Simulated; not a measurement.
**Effective band structure of BaSr3Al16 (Ba on 25 % of the Sr sites, one arrangement)**

How much of the parent's band structure survives the second element in BaSr3Al16 (Ba on 25 % of the Sr sites, one arrangement)? Spin–orbit coupling is left out of the bands unless a step names it.

Program: an electronic-structure code. Level of theory: DFT, PBEsol, plane-wave PAW, default files, scalar-relativistic. Results are calculated unless marked as measured.

The structure was built from a prototype and need not be the compound's stable phase.

**1. Set-up**

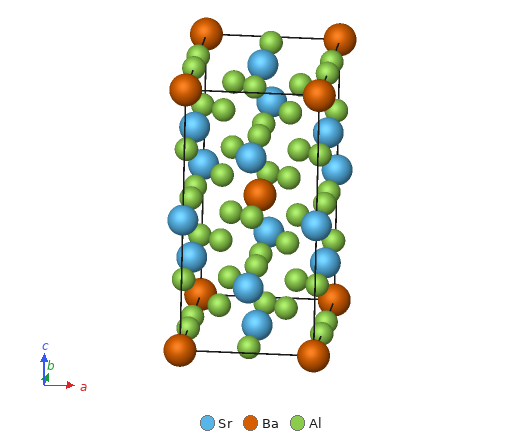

Start, viewed slightly off an axis; strontium blue, barium orange, aluminium green. This picture shows the conventional cell, with its axes. Some periodic images of atoms are drawn too.

**2. Relaxing the atoms**

Atoms near a foreign or missing neighbour move off the ideal sites, so they are relaxed first.

input.yaml reads:

```yaml
crystal:
  lattice:
    - [4.4726220769, -4.4726220769, 0.0]
    - [-6.7089331154, -2.2363110385, 5.5757353246]
    - [-6.7089331154, -2.2363110385, -5.5757353246]
  atoms:
    - { symbol: Sr, position: [0.25, 0.75, 0.75] }
    - { symbol: Sr, position: [0.5, 0.5, 0.5] }
    - { symbol: Sr, position: [0.75, 0.25, 0.25] }
    - { symbol: Ba, position: [0.0, 0.0, 0.0] }
    - { symbol: Al, position: [0.25, 0.354282, 0.145718] }
    - { symbol: Al, position: [0.5, 0.104282, 0.895718] }
    - { symbol: Al, position: [0.75, 0.854282, 0.645718] }
    - { symbol: Al, position: [0.0, 0.604282, 0.395718] }
    - { symbol: Al, position: [0.25, 0.145718, 0.354282] }
    - { symbol: Al, position: [0.5, 0.895718, 0.104282] }
    - { symbol: Al, position: [0.75, 0.645718, 0.854282] }
    - { symbol: Al, position: [0.0, 0.395718, 0.604282] }
    - { symbol: Al, position: [0.375, 0.875, 0.375] }
    - { symbol: Al, position: [0.625, 0.625, 0.125] }
    - { symbol: Al, position: [0.875, 0.375, 0.875] }
    - { symbol: Al, position: [0.125, 0.125, 0.625] }
    - { symbol: Al, position: [0.875, 0.875, 0.375] }
    - { symbol: Al, position: [0.125, 0.625, 0.125] }
    - { symbol: Al, position: [0.375, 0.375, 0.875] }
    - { symbol: Al, position: [0.625, 0.125, 0.625] }
kpoints:
  mp_grid: { grid: [6, 6, 6] }
scf:
  occupations: { method: fermi_dirac, width: 0.05 }
  n_extra_bands: 22
hamiltonian:
  xc: pbesol
  pseudopotentials: { kind: paw }
output:
  forces: true
relax:
  f_tol: 0.04
  max_steps: 40
```

Command:

```sh
$ dft run input.yaml --threads 8 --pin off --max-ram 12288MiB --backend cpu --events-out ev --progress --plain --runs-dir out
```

Numbers of over 12 decimals in the logs are rounded to 6 here.

The program printed:

```text
scf.n_extra_bands = 22 over 44 filled bands (N_el = 88.0): the run solves 66 bands
Engine: dft, x86_64-unknown-linux-gnu
Pseudopotentials: kind: paw
Pseudopotential: Sr, paw, valence charge 10, recommended cutoff 420 eV (normal), Sr.paw
Pseudopotential: Ba, paw, valence charge 10, recommended cutoff 420 eV (normal), Ba.paw
Pseudopotential: Al, paw, valence charge 3, recommended cutoff 420 eV (normal), Al.paw
Functional definition: PBEsol
  exchange = pbesol_x
  correlation = pbesol_c
Crystal: 20 atoms, lattice volume = 446.156 Å³
Basis set: ecut = 420 eV, 8721 PW (Γ), exchange–correlation on 90×128×128 points (8 copies of the dense FFT grid, shifted against one another)
Bands: 66, of which v1, the nominal top of the filled ones, is band 44 counted from 1 (43 counted from 0)
Symmetry: 8 space group operations
Space group: Immm (ITA 71), of the structure as read, at distance tolerance 7.6e-5 Å
k-points: 46 of 216
Non-local potential: Sr, projectors of the file, l = 0: 3, l = 1: 2, l = 2: 2
Non-local potential: Ba, projectors of the file, l = 0: 3, l = 1: 2, l = 2: 2, l = 3: 2
Non-local potential: Al, projectors of the file, l = 0: 2, l = 1: 2, l = 2: 1
PAW form: soft (Blöchl's): semilocal exchange-correlation on the pseudo side does not see the compensation charge
PAW frozen core: Sr, regenerated for the run's functional, and the local potential with it (the file was generated under x = pbe(κ = 0.804, μ = 0.219515), c = pbe(β = 0.066725))
PAW frozen core: Ba, regenerated for the run's functional, and the local potential with it (the file was generated under x = pbe(κ = 0.804, μ = 0.219515), c = pbe(β = 0.066725))
PAW frozen core: Al, regenerated for the run's functional, and the local potential with it (the file was generated under x = pbe(κ = 0.804, μ = 0.219515), c = pbe(β = 0.066725))
PAW one-centre angular grid: Sr, 110 points (default); XC on 64 Gauss nodes
PAW one-centre angular grid: Ba, 194 points (default); XC on 64 Gauss nodes
PAW one-centre angular grid: Al, 110 points (default); XC on 64 Gauss nodes
Initial density: superposition of atomic densities (neutral atoms: chi_scale 0, normalization atom), corrected by the library's trained network
Initial wavefunctions: pseudopotential atomic-orbital guess
Functional: x = pbesol(κ = 0.804, μ = 0.123457), c = pbesol(β = 0.046)
SCF iter   1: F=—  HF=-24735.221575 eV  |F-HF|=—  |Δ(HF+E_count)|=         —  Δρ=1.44e-3  dr2=1.91e-2  ethr=1.77e-3  ⟨swp⟩=10.0  Hψ=17868  notcnv=0  defer=98
preconditioner: auto → Kerker (q_TF=auto, 2.082 Å⁻¹)  [metal: Δε(μ)=0.008 eV  Ē_g=6.638 eV  σ=0.050 eV  W_gap=0.04  n_scr=56 (ndim 8)  ℏωp=13.8 eV  f_vac=0.000  D(μ)=4.72/eV (n_scr^D=16)]
SCF iter   2: F=—  HF=-24735.221927 eV  |F-HF|=—  |Δ(HF+E_count)|=   3.52e-4  Δρ=9.98e-4  dr2=1.33e-2  ethr=2.17e-5  ⟨swp⟩=2.2  Hψ=5256  notcnv=0  defer=210
SCF iter   3: F=—  HF=-24735.218748 eV  |F-HF|=—  |Δ(HF+E_count)|=   3.18e-3  Δρ=2.11e-4  dr2=2.96e-4  ethr=1.51e-5  ⟨swp⟩=2.0  Hψ=3962  notcnv=0  defer=210
SCF iter   4: F=—  HF=-24735.218677 eV  |F-HF|=—  |Δ(HF+E_count)|=   7.12e-5  Δρ=9.82e-5  dr2=4.66e-5  ethr=3.36e-7  ⟨swp⟩=2.2  Hψ=3530  notcnv=0  defer=210
iter 5 did not close the SCF: its close was put off for the readings that it lacked (scf_convergence_deferred on its scf_iter line)
SCF iter   5: F=-24735.218673 eV  HF=-24735.218673 eV  |F-HF|=1.63e-7  |Δ(HF+E_count)|=   4.45e-6  Δρ=1.31e-5  dr2=8.51e-7  ethr=5.30e-8  ⟨swp⟩=2.5  Hψ=3737  notcnv=0  defer=210
SCF iter   6: F=-24735.218673 eV  HF=-24735.218673 eV  |F-HF|=4.59e-8  |Δ(HF+E_count)|=   8.91e-9  Δρ=2.62e-6  dr2=7.05e-8  ethr=9.67e-10  ⟨swp⟩=1.7  Hψ=8313  notcnv=0
SCF 1 converged in 6 iterations: F = -24735.218673 eV  dr2 = 7.05e-8
  greatest PAW one-centre occupation: 0.986 electrons in one spin orbital (limit 2), on the Sr atom at site 2 (counted from 0), in its partial waves of l = 0
relax step   1: F+E_penalty+E_count = -24735.21867275 eV  Δ(F+E_penalty+E_count) = +0.000e0 eV  max|allowed force component| = 2.569e0 eV/Å  Δτ_max = 0.0000 Å  (6 SCF iters, dr2 threshold 4.00e-5 eV, accepted)
Initial density: handed on by an earlier stage of this run
Initial wavefunctions: those handed on with the density
iter 1 solved again at ethr=2.83e-4 eV; its pass at ethr=3.10e-3 eV (dr2=2.49e-1 eV) is discarded
SCF iter   1: F=—  HF=-24736.422948 eV  |F-HF|=—  |Δ(HF+E_count)|=         —  Δρ=3.70e-3  dr2=2.55e-1  ethr=2.83e-4  ⟨swp⟩=1.3  Hψ=11397  notcnv=0  defer=373
preconditioner: auto → Kerker (q_TF=auto, 2.082 Å⁻¹)  [metal: Δε(μ)=0.007 eV  Ē_g=6.670 eV  σ=0.050 eV  W_gap=0.03  n_scr=56 (ndim 8)  ℏωp=13.8 eV  f_vac=0.000  D(μ)=5.62/eV (n_scr^D=20)]
SCF iter   2: F=—  HF=-24736.380482 eV  |F-HF|=—  |Δ(HF+E_count)|=   4.25e-2  Δρ=2.12e-3  dr2=8.78e-2  ethr=2.83e-4  ⟨swp⟩=1.1  Hψ=2621  notcnv=0  defer=373
SCF iter   3: F=—  HF=-24736.360304 eV  |F-HF|=—  |Δ(HF+E_count)|=   2.02e-2  Δρ=2.23e-4  dr2=3.39e-4  ethr=9.98e-5  ⟨swp⟩=2.4  Hψ=4230  notcnv=0  defer=381
SCF iter   4: F=-24736.360291 eV  HF=-24736.360322 eV  |F-HF|=3.17e-5  |Δ(HF+E_count)|=   1.84e-5  Δρ=6.12e-5  dr2=5.04e-5  ethr=1.14e-7  ⟨swp⟩=3.2  Hψ=11579  notcnv=0
SCF 2 converged in 4 iterations: F = -24736.360291 eV  dr2 = 5.04e-5
  greatest PAW one-centre occupation: 0.986 electrons in one spin orbital (limit 2), on the Sr atom at site 1 (counted from 0), in its partial waves of l = 0
relax step   2: F+E_penalty+E_count = -24736.36029051 eV  Δ(F+E_penalty+E_count) = -1.142e0 eV  max|allowed force component| = 6.929e-1 eV/Å  Δτ_max = 0.0968 Å  (4 SCF iters, dr2 threshold 1.00e-4 eV, accepted)
SCF iter   1: F=—  HF=-24736.498920 eV  |F-HF|=—  |Δ(HF+E_count)|=         —  Δρ=1.74e-3  dr2=5.76e-2  ethr=8.17e-4  ⟨swp⟩=4.0  Hψ=7031  notcnv=0  defer=411
preconditioner: auto → Kerker (q_TF=auto, 2.082 Å⁻¹)  [metal: Δε(μ)=0.002 eV  Ē_g=6.687 eV  σ=0.050 eV  W_gap=0.01  n_scr=56 (ndim 8)  ℏωp=13.8 eV  f_vac=0.000  D(μ)=5.94/eV (n_scr^D=28)]
SCF iter   2: F=—  HF=-24736.489695 eV  |F-HF|=—  |Δ(HF+E_count)|=   9.23e-3  Δρ=1.02e-3  dr2=2.10e-2  ethr=6.55e-5  ⟨swp⟩=1.0  Hψ=3496  notcnv=0  defer=414
SCF iter   3: F=—  HF=-24736.484702 eV  |F-HF|=—  |Δ(HF+E_count)|=   4.99e-3  Δρ=1.18e-4  dr2=1.00e-4  ethr=2.39e-5  ⟨swp⟩=2.0  Hψ=3600  notcnv=0  defer=414
SCF iter   4: F=-24736.484686 eV  HF=-24736.484697 eV  |F-HF|=1.13e-5  |Δ(HF+E_count)|=   4.68e-6  Δρ=3.29e-5  dr2=1.66e-5  ethr=3.41e-8  ⟨swp⟩=3.1  Hψ=11278  notcnv=0
SCF 3 converged in 4 iterations: F = -24736.484686 eV  dr2 = 1.66e-5
relax step   3: F+E_penalty+E_count = -24736.48468555 eV  Δ(F+E_penalty+E_count) = -1.244e-1 eV  max|allowed force component| = 3.524e-2 eV/Å  Δτ_max = 0.0505 Å  (4 SCF iters, dr2 threshold 3.00e-5 eV, accepted)
iter 1 solved again at ethr=1.86e-8 eV; its pass at ethr=3.10e-3 eV (dr2=1.64e-5 eV) is discarded
SCF iter   1: F=—  HF=-24736.484709 eV  |F-HF|=—  |Δ(HF+E_count)|=         —  Δρ=3.28e-5  dr2=1.64e-5  ethr=1.86e-8  ⟨swp⟩=1.0  Hψ=7392  notcnv=0  defer=409
preconditioner: auto → Kerker (q_TF=auto, 2.082 Å⁻¹)  [metal: Δε(μ)=0.004 eV  Ē_g=6.681 eV  σ=0.050 eV  W_gap=0.02  n_scr=56 (ndim 8)  ℏωp=13.8 eV  f_vac=0.000  D(μ)=5.79/eV (n_scr^D=28)]
SCF iter   2: F=—  HF=-24736.484695 eV  |F-HF|=—  |Δ(HF+E_count)|=   1.44e-5  Δρ=2.26e-5  dr2=7.81e-6  ethr=1.86e-8  ⟨swp⟩=1.0  Hψ=2622  notcnv=0  defer=409
SCF iter   3: F=-24736.484693 eV  HF=-24736.484693 eV  |F-HF|=5.15e-8  |Δ(HF+E_count)|=   1.56e-6  Δρ=2.90e-6  dr2=8.15e-8  ethr=1.14e-10  ⟨swp⟩=4.1  Hψ=12633  notcnv=0
SCF 4 converged in 3 iterations: F = -24736.484693 eV  dr2 = 8.15e-8
relax step   4: F+E_penalty+E_count = -24736.48469323 eV  Δ(F+E_penalty+E_count) = -7.680e-6 eV  max|allowed force component| = 3.632e-2 eV/Å  Δτ_max = 0.0000 Å  (3 SCF iters, accepted)
SCF converged after 3 iterations
Free energy (F): -24736.484693 eV
Harris-Foulkes:  -24736.484693 eV  (|F-HF|=5.15e-8)
Internal energy: -24736.438288 eV  (E = F + TS)
E sigma→0 (E₀):  -24736.461491 eV
Entropy (-TS):   -0.046405 eV (-2.320 meV/atom)
Fermi energy:    7.166976 eV
--- Per-component energies (eV) ---
  E_band       = -236.989402
  E_kinetic    = 1256.284300
  E_local      = -2408.398431  (includes V_loc(G=0)·N_el)
  E_nonlocal   = 838.155618
  E_hartree    = 686.967509
  E_xc         = -1303.584521
  E_vxc        = -1075.573198  (∫ρ·V_xc dr)
  E_paw        = -20351.523661  (= ΣΔE_a)
  E_vpaw       = -221.393836  (= ΣTr[D̂ρ^β])
  E_aug_tail   = -0.000046  (compensation charges beyond the density's cutoff)
  E_ewald      = -3455.199756
  E_core_change = 0.860700  (= ΣΔE_core)
  E_smearing   = -0.046405  (= −TS)
  E_closure    = 0.000000  (closes the sum)
  Σ components = -24736.484693   (vs F -24736.484693, Δ=0.00e0)
--- Forces (eV/Å), atoms counted from 1 ---
  atom   1  Sr     0.01288316     0.01288316     0.00000000
  atom   2  Sr     0.00000000     0.00000000     0.00000000
  atom   3  Sr    -0.01288316    -0.01288316     0.00000000
  atom   4  Ba     0.00000000     0.00000000     0.00000000
  atom   5  Al    -0.02250860    -0.02250860    -0.02179283
  atom   6  Al     0.00000000     0.00000000    -0.01260408
  atom   7  Al     0.02250860     0.02250860    -0.02179283
  atom   8  Al    -0.00000000     0.00000000    -0.03631502
  atom   9  Al    -0.02250860    -0.02250860     0.02179283
  atom  10  Al     0.00000000     0.00000000     0.01260408
  atom  11  Al     0.02250860     0.02250860     0.02179283
  atom  12  Al    -0.00000000     0.00000000     0.03631502
  atom  13  Al     0.00993550    -0.00876091    -0.01066218
  atom  14  Al    -0.00993550     0.00876091    -0.01066218
  atom  15  Al    -0.00876091     0.00993550     0.01066218
  atom  16  Al     0.00876091    -0.00993550     0.01066218
  atom  17  Al    -0.00876091     0.00993550    -0.01066218
  atom  18  Al     0.00876091    -0.00993550    -0.01066218
  atom  19  Al     0.00993550    -0.00876091     0.01066218
  atom  20  Al    -0.00993550     0.00876091     0.01066218
  max |Σ_I F_I| component: 3.47e-18 eV/Å
--- Relaxed structure (4 steps of the walk, 4 accepted, 0 SCFs on fresh bases) ---
  F+E_penalty+E_count = -24736.48469323 eV   max|allowed force component| = 3.632e-2 eV/Å
  atoms:
    - { symbol: Sr, position: [0.249865, 0.749865, 0.749865] }
    - { symbol: Sr, position: [0.5, 0.5, 0.5] }
    - { symbol: Sr, position: [0.750135, 0.250135, 0.250135] }
    - { symbol: Ba, position: [0, 0, 0] }
    - { symbol: Al, position: [0.251037, 0.367923, 0.134151] }
    - { symbol: Al, position: [0.5, 0.117183, 0.882817] }
    - { symbol: Al, position: [0.748963, 0.865849, 0.632077] }
    - { symbol: Al, position: [-5.551115123125783e-17, 0.616758, 0.383242] }
    - { symbol: Al, position: [0.251037, 0.134151, 0.367923] }
    - { symbol: Al, position: [0.5, 0.882817, 0.117183] }
    - { symbol: Al, position: [0.748963, 0.632077, 0.865849] }
    - { symbol: Al, position: [-5.551115123125783e-17, 0.383242, 0.616758] }
    - { symbol: Al, position: [0.375196, 0.875257, 0.375259] }
    - { symbol: Al, position: [0.624804, 0.624741, 0.124743] }
    - { symbol: Al, position: [0.875320, 0.375259, 0.875257] }
    - { symbol: Al, position: [0.124680, 0.124743, 0.624741] }
    - { symbol: Al, position: [0.875320, 0.875257, 0.375259] }
    - { symbol: Al, position: [0.124680, 0.624741, 0.124743] }
    - { symbol: Al, position: [0.375196, 0.375259, 0.875257] }
    - { symbol: Al, position: [0.624804, 0.124743, 0.624741] }
```

Run time: 33 s. Hardware: 8 threads of Intel Xeon at 2.60GHz (Ice Lake), shared host; peak memory 2.3 GiB.

Relaxation path:

```
step  energy less that of the first step (eV)  largest force component (eV/Å)
   1                                   0.0000                          2.5690
   2                                  -1.1416                          0.6929
   3                                  -1.2660                          0.0352
   4                                  -1.2660                          0.0363
```

The run keeps the 8 symmetry operations that it works with, so distortions that break them were not tested.

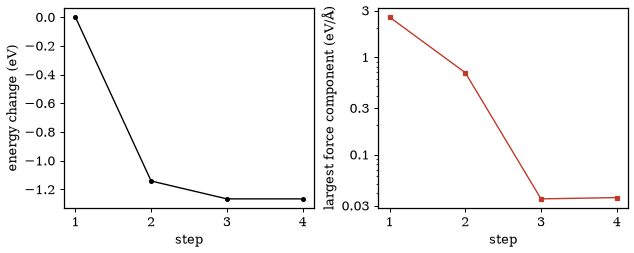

Energy and largest force along the relaxation.

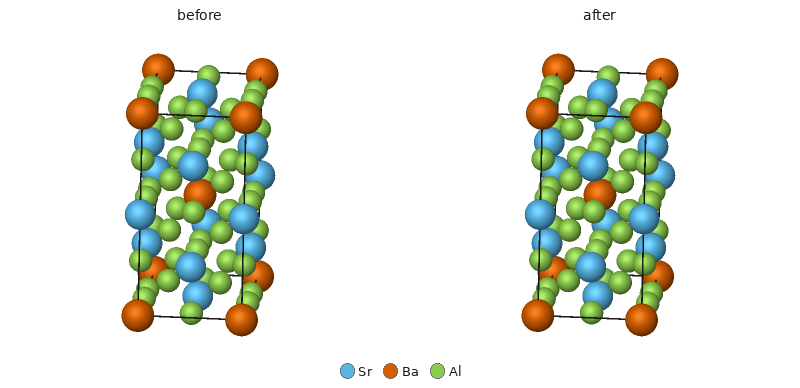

The structure before and after the relaxation, drawn at the same scale.

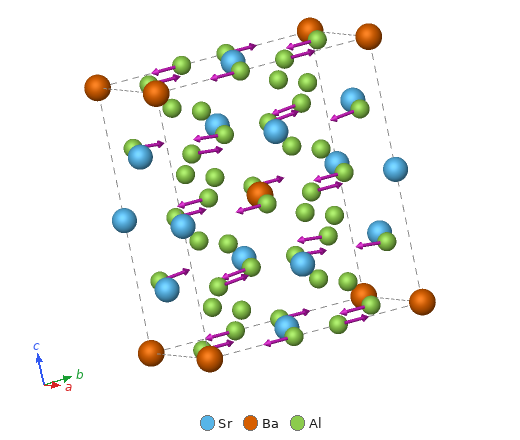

Displacements in the relaxation, exaggerated; the longest in the cell stands for 0.14 Å. Some periodic images of atoms are drawn too.

The atoms that moved most (Å):

```
atom      dx      dy      dz  length
Al10   0.000   0.000  -0.144   0.144
 Al6   0.000   0.000   0.144   0.144
 Al5  -0.009  -0.009   0.141   0.141
 Al9  -0.009  -0.009  -0.141   0.141
 Al7   0.009   0.009   0.141   0.141
Al11   0.009   0.009  -0.141   0.141
 Al8   0.000   0.000   0.139   0.139
Al12   0.000   0.000  -0.139   0.139
```

Numbers from this step:

* free energy: -24736.4847 eV
* energy at zero smearing: -24736.4615 eV
* smearing term TS: 0.04640 eV
* Fermi energy: 7.167 eV
* symmetry operations: 8

The relaxation ends 63 meV an atom lower, with a largest force component of 0.036 eV/Å.

[end of part 1 of 3]

[Logs are printed without paths, hosts, clocks, repeated set-up lines and the standing remarks that a program may print on its own settings, such as how far it seeks lower states.]

[Hosts, paths, dates, database ids (printed as entryN), source tags and the programs' standing remarks are cut or masked in the printed files.]

[Maps of the electrostatic potential energy from the program leave out the sawtooth potential of an applied field or a dipole correction, so their vacuum need not be flat; work functions include it.]
